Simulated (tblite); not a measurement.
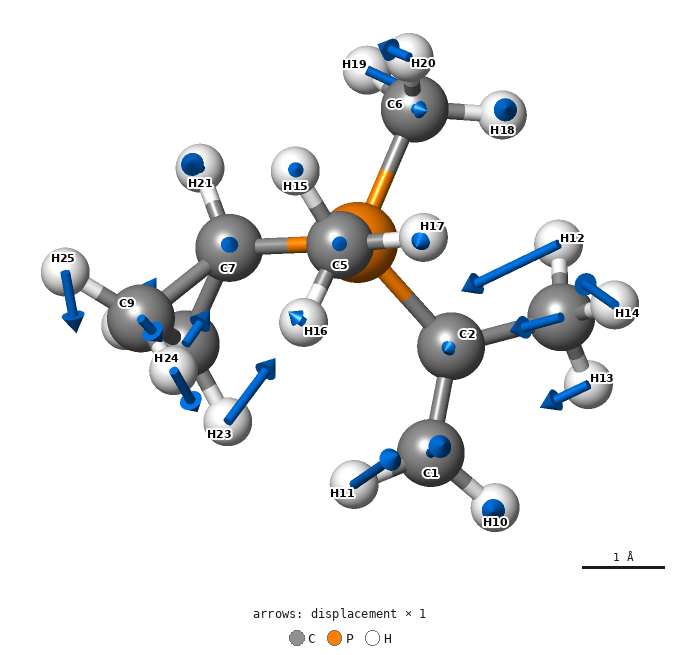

This is a relaxation of C₈H₁₆P (charge +1). The starting structure is drawn; blue arrows show the displacements, at their true length. The two geometries are superimposed by the best rigid fit.

The picture is a ball-and-stick view, seen at a tilt.

Theory: tblite, GFN2-xTB geometry optimisation, gas phase. 

Question: Which element moves most?

Answer: Hydrogen: up to 1.50 Å, against 0.86 Å for carbon.

Question: What happened in the run?

Answer: An H atom moves most after the best rigid fit: 1.50 Å. By element the largest moves are H 1.50 Å, C 0.86 Å, P 0.22 Å. Among the contacts that change: C–H 1.129 → 1.079 Å, C–P 1.847 → 1.811 Å, C–C 1.538 → 1.508 Å, C–P 1.784 → 1.813 Å. Among the angles between lasting bonds that change: C–C–C 115.6° → 124.9°, H–C–H 121.4° → 113.7°, C–C–H 111.0° → 117.8°. Groups turn about C–P by about 45°, C–P by about 35°, C–P by about 30°. After 169 geometry steps the energy has fallen by 0.779 eV. Cost: 2.7 s on 1 thread of Arm Neoverse N1, with other jobs on the host.
